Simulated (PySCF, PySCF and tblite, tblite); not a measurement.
# C4H10N2OSi: a path driven as rotation about a bond, and NMR exchange, part 2 of 2

PySCF and tblite. Atoms count from 0. The steps go on from the part before.

## 9. Shieldings, end: PBE0/pcSseg-1

The job: settings as JSON, then the geometry in Å.

```
{"job": {"kind": "nmr", "xc": "PBE0", "basis": "pcSseg-1", "pop": false}, "charge": 0, "multiplicity": 1}
C     -0.971233    -1.423022    -0.401120
C     -1.229880    -0.126753    -0.327621
C     -2.345604     0.467584     0.470697
C     -0.460534     0.859524    -1.150283
O     -0.976142     1.476881    -2.059927
N      0.843301     1.013108    -0.813332
Si     1.737450     0.428745     0.566116
N      2.631637    -0.937417     0.031947
H     -1.556861    -2.149562     0.138541
H     -0.186493    -1.809369    -1.028845
H     -2.935226    -0.306152     0.956140
H     -1.947183     1.143376     1.227700
H     -2.985268     1.051297    -0.190038
H      1.315846     1.662070    -1.429351
H      2.719743     1.461526     0.885925
H      0.785217     0.228582     1.660825
H      3.316472    -1.346694     0.645109
H      2.175453    -1.656309    -0.506942
```

The program printed:

```text
coarse grid: 15384 points
cycle   1  E = -631.9152834145  dE =  1.125e+00  |g| = 9.308e-01  |ddm| = 3.845e+00
cycle   2  E = -631.4343910911  dE =  4.809e-01  |g| = 1.813e+00  |ddm| = 2.374e+00
cycle   3  E = -632.0709480585  dE = -6.366e-01  |g| = 3.035e-01  |ddm| = 1.834e+00
cycle   4  E = -632.0896865704  dE = -1.874e-02  |g| = 8.039e-02  |ddm| = 2.931e-01
cycle   5  E = -632.0908228218  dE = -1.136e-03  |g| = 2.646e-02  |ddm| = 7.563e-02
cycle   6  E = -632.0909855162  dE = -1.627e-04  |g| = 6.177e-03  |ddm| = 2.813e-02
cycle   7  E = -632.0909930401  dE = -7.524e-06  |g| = 2.591e-03  |ddm| = 6.433e-03
final grid: 143672 points
cycle   8  E = -632.1421377888  dE = -1.056e-05  |g| = 1.515e-02  |ddm| = 2.933e-02
cycle   9  E = -632.1420201849  dE =  1.176e-04  |g| = 2.892e-02  |ddm| = 3.323e-02
cycle  10  E = -632.1421827147  dE = -1.625e-04  |g| = 3.103e-03  |ddm| = 2.269e-02
cycle  11  E = -632.1421846598  dE = -1.945e-06  |g| = 3.587e-04  |ddm| = 2.515e-03
cycle  12  E = -632.1421846815  dE = -2.168e-08  |g| = 1.732e-04  |ddm| = 4.025e-04
cycle  13  E = -632.1421846881  dE = -6.622e-09  |g| = 5.036e-05  |ddm| = 1.640e-04
cycle  14  E = -632.1421846886  dE = -5.407e-10  |g| = 1.774e-05  |ddm| = 5.848e-05
converged SCF energy = -632.1421846886

GIAO shielding tensors (ppm)
atom      isotropic    diamagn.    paramagn.     s11        s22        s33       span
  0 C       68.111     255.182    -187.071    -36.632     85.055    155.911    192.543
  1 C       31.756     266.367    -234.612    -84.801     31.801    148.267    233.068
  2 C      162.380     245.310     -82.930    149.298    151.586    186.257     36.959
  3 C        8.379     246.254    -237.874    -82.498     15.300     92.336    174.834
  4 O     -121.367     399.207    -520.574   -426.815   -238.954    301.668    728.484
  5 N      135.525     329.609    -194.085     51.625    156.669    198.280    146.655
  6 Si     391.386     880.876    -489.489    365.145    385.050    423.964     58.818
  7 N      247.923     319.069     -71.145    207.292    250.994    285.484     78.191
  8 H       26.373      32.050      -5.677     23.432     26.143     29.545      6.113
  9 H       26.578      33.723      -7.145     22.223     27.310     30.200      7.977
 10 H       29.942      29.475       0.468     26.504     28.310     35.014      8.511
 11 H       29.826      29.865      -0.039     25.875     29.054     34.549      8.674
 12 H       29.040      27.683       1.357     24.615     27.928     34.578      9.963
 13 H       26.869      32.616      -5.747     22.435     25.095     33.078     10.642
 14 H       26.893      29.480      -2.587     23.377     24.829     32.473      9.095
 15 H       26.606      32.262      -5.657     23.156     26.070     30.590      7.435
 16 H       31.656      29.498       2.159     24.543     26.430     43.996     19.453
 17 H       31.174      33.415      -2.241     23.827     28.967     40.728     16.900
```

It took 77 s on 1 thread of Intel Xeon at 2.50GHz, shared host; peak memory 0.88 GiB.

This run: HOMO -7.26 eV, LUMO -0.26 eV; dipole 4.03 D.

## 10. Barriers, rates and exchange

The job: settings as JSON, then the geometry in Å.

```
{"job": {"smiles": "C=C(C)C(=O)N[SiH2]N", "charge": 0, "mult": 1, "motion": "rotation", "what": "amide", "atoms": [3, 5], "drives": [{"terms": [["t", [1, 3, 5, 6], 0.25], ["t", [1, 3, 5, 13], 0.25], ["t", [4, 3, 5, 6], 0.25], ["t", [4, 3, 5, 13], 0.25]], "by": 180, "n": 12}], "flip": [3, 5], "study": "path", "level": {"kind": "nmr", "xc": "PBE0", "basis": "pcSseg-1"}, "fields": [60, 80, 600], "first": 0, "seed": 118, "kind": "path"}, "charge": 0, "multiplicity": 1}
C     -1.820142    -1.477066    -0.365032
C     -1.656230    -0.182415    -0.124113
C     -2.760710     0.822021    -0.203305
C     -0.344031     0.374134     0.321345
O     -0.258346     1.302782     1.107426
N      0.778769    -0.183816    -0.167967
Si     2.278708     0.531677     0.389244
N      3.424783    -0.345170    -0.561081
H     -2.779656    -1.878281    -0.647471
H     -1.020342    -2.191877    -0.263666
H     -3.728004     0.339928    -0.316386
H     -2.750838     1.429267     0.699974
H     -2.594371     1.491014    -1.047698
H      0.705436    -0.899571    -0.871312
H      2.382399     1.918027    -0.041973
H      2.344543     0.338527     1.838029
H      4.379288    -0.029960    -0.527187
H      3.409986    -1.352903    -0.540898
```

The program printed:

```text
stationary points (kcal/mol above the start)
  n  kind          group   xTB      DFT    lowest mode
  0  minimum      C1       0.00     0.00      47.1
  1  saddle       C1      14.00    13.63    -248.1
  2  minimum      C1       2.42     1.64      29.9

GFN2-xTB energies: T/K, barrier G, reaction G (kcal/mol), k forward, k back (1/s)
 150.00    13.12     2.27   2.36e-07   0.000471
 200.00    13.17     2.25     0.0168       4.84
 250.00    13.24     2.24         14   1.26e+03
 298.15    13.30     2.22    1.1e+03   4.66e+04
 350.00    13.39     2.20   3.19e+04   7.56e+05
 400.00    13.48     2.19   3.61e+05   5.64e+06
 500.00    13.68     2.15   1.09e+07   9.53e+07

PBE0/pcSseg-1 + D3(BJ) energies: T/K, barrier G, reaction G (kcal/mol), k forward, k back (1/s)
 150.00    12.76     1.48   8.13e-07   0.000115
 200.00    12.81     1.46     0.0424       1.68
 250.00    12.87     1.45       29.4        542
 298.15    12.94     1.43   2.05e+03   2.29e+04
 350.00    13.02     1.41   5.41e+04   4.13e+05
 400.00    13.11     1.40   5.74e+05   3.32e+06
 500.00    13.31     1.36   1.59e+07   6.24e+07
```

Barriers by level (kcal/mol; entropies in cal/(mol K)). Zero-point and thermal terms come from xTB in every row. ΔG‡ leaves symmetry out; the rate counts one path; effective ΔG‡, where given, is the barrier that would give that rate by Eyring's equation alone:

| level | ΔE‡ | with zero-point | ΔH‡ | ΔS‡ | ΔG‡ (298 K) | ΔE of reaction | k at 298 K (1/s) | effective ΔG‡ |
| --- | --- | --- | --- | --- | --- | --- | --- | --- |
| GFN2-xTB | 14.00 | 13.06 | 12.78 | -1.7 | 13.30 | 2.42 | 1.1e+03 | 13.30 |
| PBE0/pcSseg-1 + D3(BJ) | 13.63 | 12.69 | 12.41 | -1.7 | 12.94 | 1.64 | 2e+03 | 12.94 |

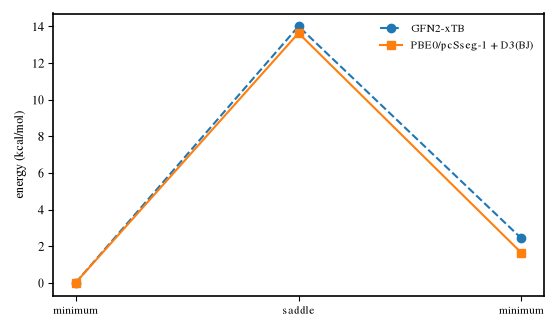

The xTB stationary points, at both levels.

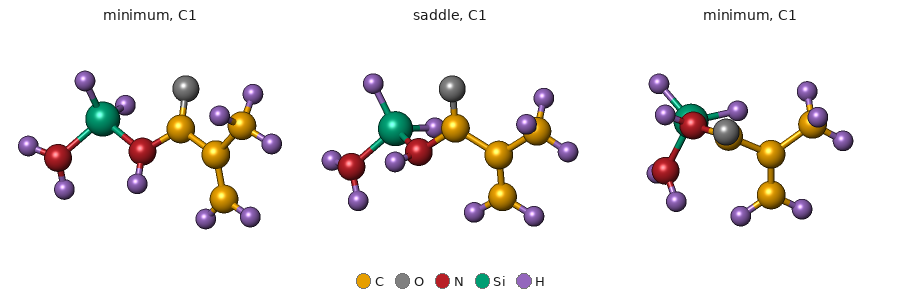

The stationary points in order.

Sites that the driver pairs across this motion, and where their lines would merge (no couplings; faster rotations or exchange between molecules can average them sooner):

| nucleus | sites: shielding (ppm) | proton frequency (MHz) | spread (Hz) | coalescence (K) | lines at 298 K |
| --- | --- | --- | --- | --- | --- |
| 17O | O4: -87.4; O4 (end): -121.4 | 600 | 2767 | not given | – |
| 15N | N7: 258.3; N7 (end): 247.9 | 600 | 630 | not given | – |
| 15N | N5: 143.4; N5 (end): 135.5 | 600 | 481 | not given | – |
| 13C | C0: 65.0; C0 (end): 68.1 | 600 | 463 | not given | – |
| 29Si | Si6: 388.3; Si6 (end): 391.4 | 600 | 368 | not given | – |
| 13C | C2: 164.7; C2 (end): 162.4 | 600 | 355 | not given | – |
| 1H | H9: 26.10; H9 (end): 26.58 | 600 | 284 | not given | – |
| 1H | H17: 31.64; H17 (end): 31.17 | 600 | 283 | not given | – |

A dash: the driver gave no coalescence for this row (it judged the minor form too scarce).

Rows that set an atom against itself at the end compare its shielding in the two forms.

Lines of quadrupolar nuclei are broad, so their coalescence could hardly be seen.

## 11. What came out

What follows sums up all 2 parts.

| quantity | value |
| --- | --- |
| barrier (PBE0/pcSseg-1 + D3(BJ)) | ΔE‡ 13.6, ΔG‡(298 K) 12.9 kcal/mol |
| barrier (GFN2-xTB) | ΔE‡ 14.0 kcal/mol |
| rate at 298 K | 2e+03 s⁻¹ |
| end of the path | 1.6 kcal/mol from the start |

What this shows: DFT puts the top 13.6 kcal/mol above the start (xTB: 14.0); the rate from the DFT barrier is 2e+03 s⁻¹ at 298 K. An error of 1.4 kcal/mol changes that rate tenfold.
